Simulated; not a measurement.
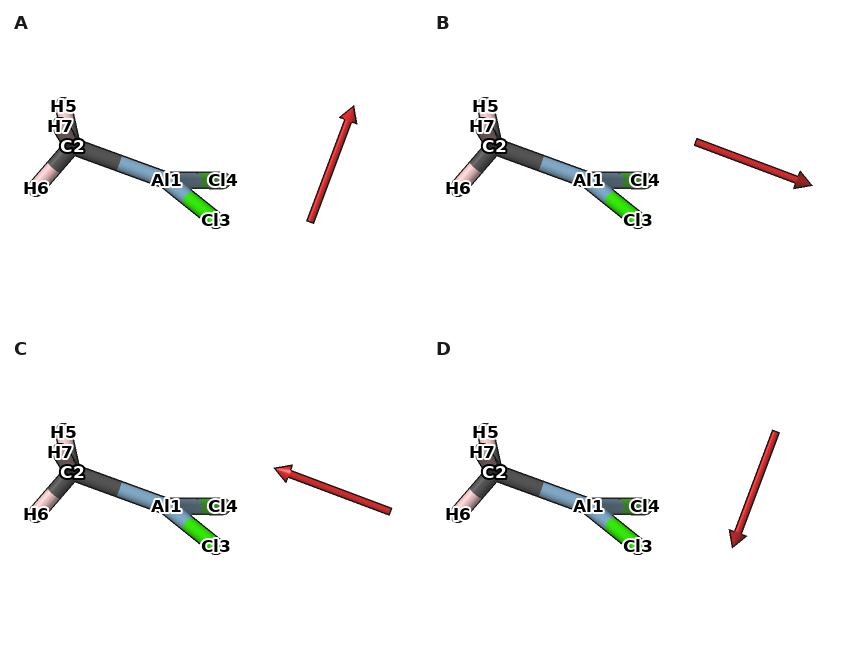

The same molecule four times, each with an arrow. Computed geometry: PBE0-D4/def2-TZVP optimisation. Properties computed with RKS PBE0-D4/def2-TZVP.

Question: Which arrow points along the dipole moment, from the negative to the positive end?

Answer: C. The dipole moment is 2.03 D; it points from the side of Cl3, Cl4 to the side of H5, H6, H7 (the outermost atoms at the two ends).

A run of the PBE0-D4/def2-TZVP vibrational analysis behind this (7 atoms in its input) needed 23 s of wall time on 8 threads of Intel Xeon Platinum 8488C. The host was shared, and the program was a development build.
